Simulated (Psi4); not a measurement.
# CH6AlOSi (SMILES [CH3][Al][O][SiH3]) at U-r2SCAN/6-311+G(d,p) (density fitting with cc-pvtz-jkfit, sweep point 4)

Aim: the vertical doublet–quartet gap of CH6AlOSi at U-r2SCAN/6-311+G** (density fitting with cc-pvtz-jkfit, sweep point 4), from 2 runs. Input form: a Python script.

Program for the calculation: Psi4 1.11.

3 further runs of the same task are left out: 3 that didn't finish.

**1. Starting point**

CH6AlOSi: 10 atoms, total charge 0, spin state doublet. As SMILES, `[CH3][Al][O][SiH3]`. The coordinates come from a PBE0-D4/def2-TZVP relaxation. This is one conformer, not always the lowest.

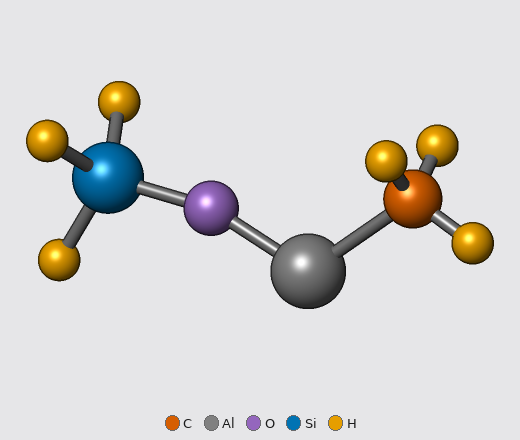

The structure, seen from a chosen angle (carbon orange, aluminium grey, oxygen purple, silicon blue, hydrogen amber).

**2. The energy at U-r2SCAN/6-311+G(d,p) (density fitting with cc-pvtz-jkfit, sweep point 4)**

job.py reads:

```python
import psi4

psi4.set_memory('1600 MB')
psi4.set_num_threads(1)
psi4.core.set_output_file('run.log', False)

molecule = psi4.geometry("""
0 2
C      0.46071523     3.74505923    -2.53487862
Al     2.05318743     0.56805167    -1.44771918
O      0.36698481    -1.24854205     0.58411435
Si    -0.54405215    -3.51375676     2.44530561
H     -1.32469801     3.31042223    -3.48559984
H      0.02796795     4.88702073    -0.86492765
H      1.64368378     4.84903724    -3.81138862
H      1.29786390    -5.64007659     2.42603040
H     -3.04434879    -4.49339078     1.61514892
H     -0.78045689    -2.56057890     5.07939485
units au
symmetry c1
""")

psi4.set_options({
    'reference': 'uks',
    'puream': True,
    'scf_type': 'df',
    'dft_radial_points': 99,
    'dft_spherical_points': 590,
    'df_basis_scf': 'cc-pvtz-jkfit',
    'maxiter': 100,
})

energy_value = psi4.energy("r2scan/6-311+G**")
print(f'total energy {energy_value:.8f} hartree = {energy_value * 27.211386:.5f} eV')
for k, v in sorted(psi4.core.scalar_variables().items()):
    print(f'{k:45s} {v:18.10f}')
```

Launch:

```sh
$ python job.py
```

run.log:

```text
[...]
  Running in c1 symmetry.
[...]
  Nuclear repulsion =  190.782871629152282
[...]
  Multiplicity = 2
[...]
  Nalpha       = 24
  Nbeta        = 23
[...]
    Number of basis functions: 140
[...]
   @DF-UKS iter   1:  -648.15123754220622   -1.61033e-01   9.05608e-03 ADIIS/DIIS
[...]
   @DF-UKS iter  10:  -648.84446856708394   -6.73544e-08   7.55975e-07 DIIS
[...]
   @S^2 Observed:                7.534583914E-01
[...]
    Orbital Energies [Eh]
    ---------------------
    Alpha Occupied:
       1A    -65.824005     2A    -55.757868     3A    -18.938315
       4A    -10.014873     5A     -5.208354     6A     -4.069068
       7A     -3.551558     8A     -3.549207     9A     -3.549193
      10A     -2.611283    11A     -2.607411    12A     -2.603637
      13A     -0.935015    14A     -0.655795    15A     -0.514632
      16A     -0.411439    17A     -0.374200    18A     -0.373868
      19A     -0.352611    20A     -0.351982    21A     -0.306227
      22A     -0.283037    23A     -0.281430    24A     -0.175108
    Alpha Virtual:
      25A     -0.065949    26A     -0.008761    27A      0.013380
[...]
  @DF-UKS Final Energy:  -648.84446856708394
   => Energetics <=
    Nuclear Repulsion Energy =            190.7828716291522824
    One-Electron Energy =               -1277.1024030562412008
    Two-Electron Energy =                 493.3058370015792207
    DFT Exchange-Correlation Energy =     -55.8307741415743237
    Empirical Dispersion Energy =           0.0000000000000000
    VV10 Nonlocal Energy =                  0.0000000000000000
    Total Energy =                       -648.8444685670839363
[...]
 Multipole Moments:
 ------------------------------------------------------------------------------------
     Multipole            Electronic (a.u.)      Nuclear  (a.u.)        Total (a.u.)
 ------------------------------------------------------------------------------------
 L = 1.  Multiply by 2.5417464519 to convert [e a0] to [Debye]
 Dipole X            :          3.6093689           -3.4813943            0.1279745
 Dipole Y            :         -1.1967526            1.4716587            0.2749061
 Dipole Z            :         -1.1953335            0.9562121           -0.2391214
 Magnitude           :                                                    0.3861734
[...]
```

On the terminal:

```text
total energy -648.84446857 hartree = -17655.95729 eV
CURRENT ENERGY                                   -648.8444685671
CURRENT REFERENCE ENERGY                         -648.8444685671
DD SOLVATION ENERGY                                 0.0000000000
DFT FUNCTIONAL TOTAL ENERGY                      -648.8444685671
DFT TOTAL ENERGY                                 -648.8444685671
DFT VV10 ENERGY                                     0.0000000000
DFT XC ENERGY                                     -55.8307741416
GRID ELECTRONS ALPHA                               24.0000002856
GRID ELECTRONS BETA                                23.0000002606
GRID ELECTRONS TOTAL                               47.0000005462
NUCLEAR REPULSION ENERGY                          190.7828716292
ONE-ELECTRON ENERGY                             -1277.1024030562
PCM POLARIZATION ENERGY                             0.0000000000
PE ENERGY                                           0.0000000000
SCF ITERATION ENERGY                             -648.8444685671
SCF ITERATIONS                                     10.0000000000
SCF TOTAL ENERGY                                 -648.8444685671
TWO-ELECTRON ENERGY                               493.3058370016
XC GRID RADIAL POINTS                              99.0000000000
XC GRID SPHERICAL POINTS                          590.0000000000
XC GRID TOTAL POINTS                           558006.0000000000
```

It took 2.1 min on 1 thread of Intel Xeon Platinum 8259CL at 2.50GHz (Skylake/Cascade Lake), shared host; peak memory 1.3 GiB.

**3. The quartet, same level**

run.py reads:

```python
import psi4

psi4.set_memory('1600 MB')
psi4.set_num_threads(1)
psi4.core.set_output_file('ch6alosi.out', False)

mol = psi4.geometry("""
0 4
C      0.46071523     3.74505923    -2.53487862
Al     2.05318743     0.56805167    -1.44771918
O      0.36698481    -1.24854205     0.58411435
Si    -0.54405215    -3.51375676     2.44530561
H     -1.32469801     3.31042223    -3.48559984
H      0.02796795     4.88702073    -0.86492765
H      1.64368378     4.84903724    -3.81138862
H      1.29786390    -5.64007659     2.42603040
H     -3.04434879    -4.49339078     1.61514892
H     -0.78045689    -2.56057890     5.07939485
units bohr
symmetry c1
""")

psi4.set_options({
    'basis': '6-311+G**',
    'reference': 'uks',
    'puream': True,
    'scf_type': 'df',
    'dft_radial_points': 99,
    'dft_spherical_points': 590,
    'df_basis_scf': 'cc-pvtz-jkfit',
    'maxiter': 100,
})

e = psi4.energy('R2SCAN')
print(f'total energy {e:.8f} hartree = {e * 27.211386:.5f} eV')
for k, v in sorted(psi4.core.scalar_variables().items()):
    print(f'{k:45s} {v:18.10f}')
```

Launch:

```sh
$ python run.py
```

ch6alosi.out:

```text
[...]
  Running in c1 symmetry.
[...]
  Nuclear repulsion =  190.782871629152282
[...]
  Multiplicity = 4
[...]
  Nalpha       = 25
  Nbeta        = 22
[...]
    Number of basis functions: 140
[...]
   @DF-UKS iter   1:  -647.78448522463725    2.05720e-01   9.28039e-03 DIIS/ADIIS
[...]
   @DF-UKS iter  16:  -648.64007468434954   -3.68749e-08   4.66295e-07 DIIS
[...]
   @S^2 Observed:                3.755635254E+00
[...]
    Orbital Energies [Eh]
    ---------------------
    Alpha Occupied:
       1A    -65.845876     2A    -55.751804     3A    -18.967721
       4A    -10.093287     5A     -5.230203     6A     -4.063995
       7A     -3.573601     8A     -3.571386     9A     -3.570597
      10A     -2.604553    11A     -2.602979    12A     -2.601742
      13A     -0.962066    14A     -0.725432    15A     -0.536785
      16A     -0.438450    17A     -0.428679    18A     -0.426183
      19A     -0.386222    20A     -0.377869    21A     -0.370116
      22A     -0.314159    23A     -0.298776    24A     -0.180389
      25A     -0.086674
    Alpha Virtual:
[...]
  @DF-UKS Final Energy:  -648.64007468434954
   => Energetics <=
    Nuclear Repulsion Energy =            190.7828716291522824
    One-Electron Energy =               -1275.9250060809181377
    Two-Electron Energy =                 492.2802453010283443
    DFT Exchange-Correlation Energy =     -55.7781855336121808
    Empirical Dispersion Energy =           0.0000000000000000
    VV10 Nonlocal Energy =                  0.0000000000000000
    Total Energy =                       -648.6400746843495426
[...]
 Multipole Moments:
 ------------------------------------------------------------------------------------
     Multipole            Electronic (a.u.)      Nuclear  (a.u.)        Total (a.u.)
 ------------------------------------------------------------------------------------
 L = 1.  Multiply by 2.5417464519 to convert [e a0] to [Debye]
 Dipole X            :          2.6159214           -3.4813943           -0.8654729
 Dipole Y            :         -0.9086520            1.4716587            0.5630068
 Dipole Z            :         -0.8720021            0.9562121            0.0842100
 Magnitude           :                                                    1.0359109
[...]
```

The script printed:

```text
total energy -648.64007468 hartree = -17650.39545 eV
CURRENT ENERGY                                   -648.6400746843
CURRENT REFERENCE ENERGY                         -648.6400746843
DD SOLVATION ENERGY                                 0.0000000000
DFT FUNCTIONAL TOTAL ENERGY                      -648.6400746843
DFT TOTAL ENERGY                                 -648.6400746843
DFT VV10 ENERGY                                     0.0000000000
DFT XC ENERGY                                     -55.7781855336
GRID ELECTRONS ALPHA                               25.0000003644
GRID ELECTRONS BETA                                22.0000002595
GRID ELECTRONS TOTAL                               47.0000006239
NUCLEAR REPULSION ENERGY                          190.7828716292
ONE-ELECTRON ENERGY                             -1275.9250060809
PCM POLARIZATION ENERGY                             0.0000000000
PE ENERGY                                           0.0000000000
SCF ITERATION ENERGY                             -648.6400746843
SCF ITERATIONS                                     16.0000000000
SCF TOTAL ENERGY                                 -648.6400746843
TWO-ELECTRON ENERGY                               492.2802453010
XC GRID RADIAL POINTS                              99.0000000000
XC GRID SPHERICAL POINTS                          590.0000000000
XC GRID TOTAL POINTS                           558006.0000000000
```

It took 3.1 min on 1 thread of Intel Xeon Platinum 8259CL at 2.50GHz (Skylake/Cascade Lake), shared host; peak memory 1.3 GiB.

**4. Summary of results**

At U-r2SCAN/6-311+G** (density fitting with cc-pvtz-jkfit, sweep point 4):

| quantity | value |
| --- | --- |
| doublet: total energy | -648.84447 Eh |
| doublet: dipole moment | 0.98 D |
| doublet: HOMO energy (highest over α and β) | -4.76 eV |
| doublet: LUMO energy (lowest over α and β) | -2.58 eV |
| doublet: ⟨S²⟩ | 0.753 |
| quartet: total energy | -648.64007 Eh |
| quartet: dipole moment | 2.63 D |
| quartet: HOMO energy (highest over α and β) | -2.36 eV |
| quartet: ⟨S²⟩ | 3.756 |
| vertical energy of the quartet above the doublet | 5.562 eV |

In words: At this shape the quartet lies 5.56 eV (128 kcal/mol) above the doublet.
